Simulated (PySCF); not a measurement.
# C$_{3}$H$_{6}$CuN$_{3}$ (Cu(tzH)Me): what the fields show

Input

```
{"job": {"kind": "uv", "xc": "wB97X-D", "basis": "def2-SVPD", "ip": true, "nstates": 15}, "charge": 0, "multiplicity": 1}
Cu     0.039867     0.129862    -1.414549
N      0.075458     0.157344     0.520353
C     -0.358287    -0.835296     1.343008
C     -0.149132    -0.415019     2.633923
N      0.399920     0.811355     2.481489
N      0.532848     1.151208     1.215133
H     -0.779397    -1.759737     0.958248
H     -0.339706    -0.868200     3.602334
H      0.703242     1.462384     3.197601
C     -0.016418     0.041309    -3.319990
H     -1.049496    -0.030921    -3.705338
H      0.534018    -0.834059    -3.710076
H      0.437714     0.937661    -3.779936
```

Run with:

```sh
OMP_NUM_THREADS=1 python probes_run.py task.json out
```

Geometry: PBE0-D3(BJ)/def2-SVP.

Method: PySCF, wB97X-D/def2-SVPD, SCF density, gas phase.

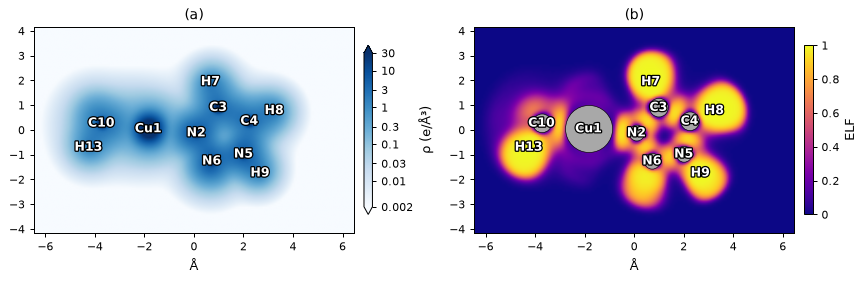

Figure 1. (a) total electron density; (b) ELF on the plane of atoms N5, C4 and H8. Grey discs cover the atomic cores in the ELF map.

Question: Interpret the plot.

Answer: The plane passes through Cu, N, C and H nuclei. N–N (1.30 Å): ρ is about 2.9 e/Å³ halfway; the ELF peaks at about 0.90 between the atoms: a covalent bond. C–N (1.35 Å): ρ is about 2.4 e/Å³ halfway; the ELF peaks at about 0.90 between the atoms, as expected for a covalent bond. C–C (1.37 Å): the density is about 2.2 e/Å³ at the midpoint; the ELF peaks at about 0.95 between the atoms: localised, covalent bonding. C–Cu (1.91 Å): ρ at the midpoint is about 0.8 e/Å³; the ELF peaks at about 0.90 in the valence shell of C, 0.6 Å from its nucleus, and is about 0.40 at the midpoint. Cu–N (1.94 Å): ρ at the midpoint is about 0.64 e/Å³; the ELF peaks at about 0.95 in the valence shell of N, 0.7 Å from its nucleus, and is about 0.20 at the midpoint. The ELF also peaks beside N6, away from the bonds: lone-pair regions.

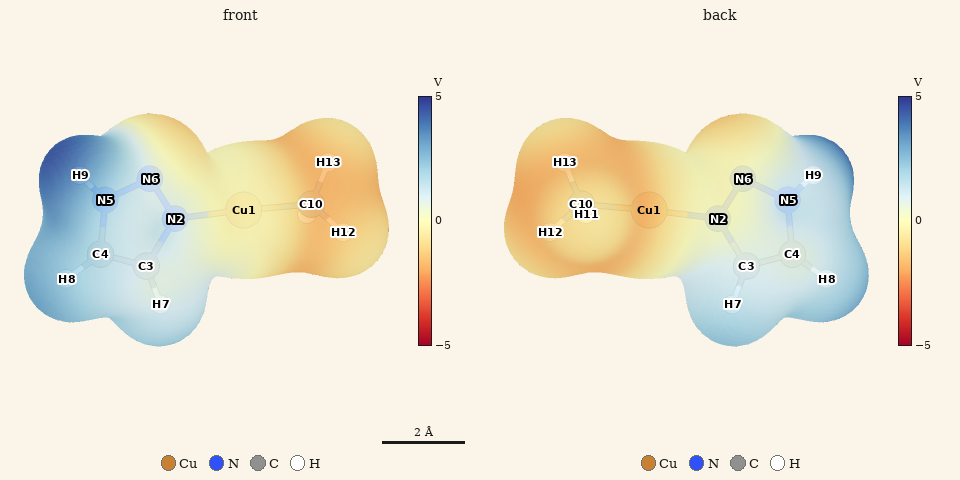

Figure 2. The electrostatic potential painted on the density surface at 0.004 e/bohr³, seen from the front and from behind; the colour scale runs from red (negative) to blue (positive).

Question: Describe the electrostatic potential map.

Answer: The most negative region (about −1.9 V) lies over C10, the most positive (about +4.4 V) over H9.

Question: How polar is the molecule by this calculation?

Answer: Its dipole moment is 10.10 D.

Time and hardware: the TDDFT wB97X-D/def2-SVPD run behind this (13 atoms in its input) took 1.7 min on one thread of Intel Xeon Platinum 8488C, with a peak memory of 1.1 GiB. The host was shared, so the time is rough.
